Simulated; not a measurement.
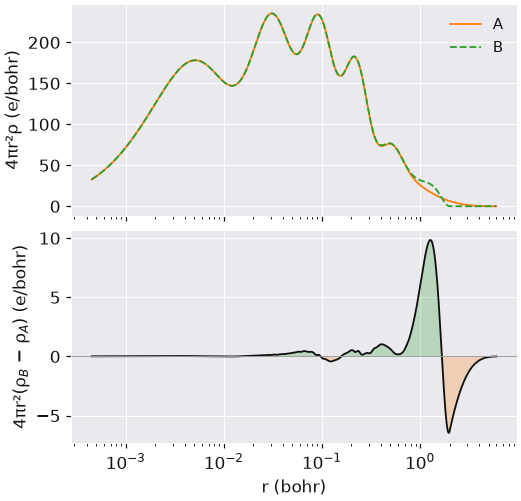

The neutral copernicium atom in [Rn] 5f14 6d10 7s2 was computed in two surroundings: the hard spherical wall at 2 bohr; the hard spherical wall at 6 bohr. Computed with the in-house radial solver: scalar-relativistic Kohn-Sham, PBE, spin-unpolarised, spherical densities, point nucleus.

The plot shows both radial densities and the radial density of run B less that of run A; on the logarithmic r axis, areas aren't charges.

Which run is A and which is B? Where does the charge move?

Answer. A is the hard spherical wall at 6 bohr; B is the hard spherical wall at 2 bohr. B holds 5.9 electrons more than A where the difference is positive (most at r = 1.3 bohr) and 5.9 electrons fewer where it is negative (most at r = 2.0 bohr), with no net change. The tighter surroundings push the outer density inwards. The energy of B less that of A is 568.4 eV.

Cost: of two timed runs behind this, the shorter took 0.2 s of wall time and the longer 0.21 s, on one thread (processor not recorded).
